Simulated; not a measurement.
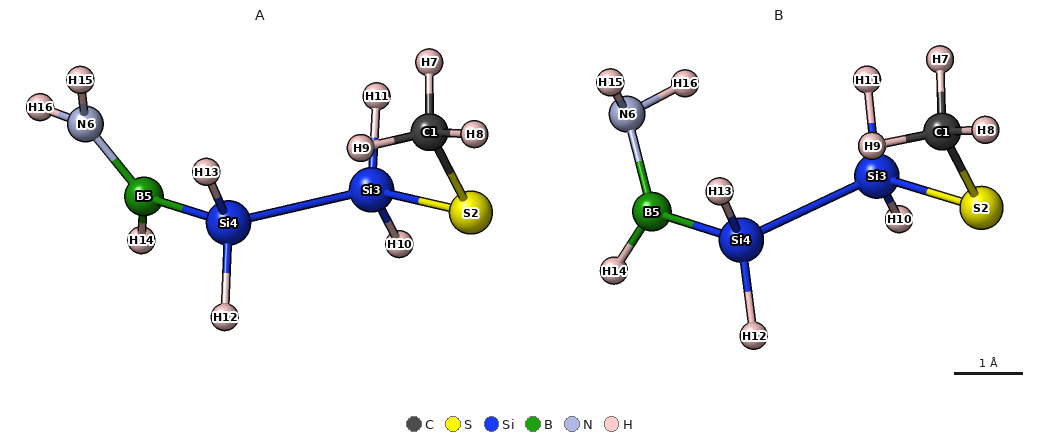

Two geometries of CH$_{10}$BNSSi$_{2}$, drawn at one scale. One is the start of a relaxation, the other its converged end. The picture is a ball-and-stick view, seen from a free direction.

Computed with RKS PBE0-D4/STO-3G. Settings: no spin polarisation; force threshold 0.015 eV/Å; at most 40 steps.

Question: Which geometry has the lower energy?

Answer: Structure A is the relaxed one. The run was meant to prepare an end point of a later path (inversion) calculation, from a guessed geometry; whether the relaxed structure still is that end point isn't judged here. The energy falls by 232.2 kJ/mol in 20 accepted moves (21 points after the start). The largest force component goes from 2.7 to 0.01 eV/Å. The line search rejected the trial step at point 9 of the run, counted from 0. The largest move after the best rigid fit is that of H16, 1.90 Å. By element the largest moves are H 1.90 Å, N 0.43 Å, B 0.35 Å, Si 0.29 Å, S 0.19 Å, C 0.14 Å. Some distances before and after: B5–N6 1.539 → 1.379 Å, Si3–Si4 2.326 → 2.252 Å, Si3–H10 1.510 → 1.445 Å, C1–H7 1.155 → 1.100 Å. Among the angles between lasting bonds that change: B5–N6–H15 105.5° → 124.7°, B5–N6–H16 107.6° → 124.0°, H12–Si4–H13 114.7° → 106.4°. Among other motions, groups turn about Si4–B5 by about 45°. The run took 96 s on 1 thread of Arm Neoverse V2, with other jobs on the host, peak memory 0.19 GiB.

Limits of the set-up: STO-3G is a minimal basis, so the numbers are rough.
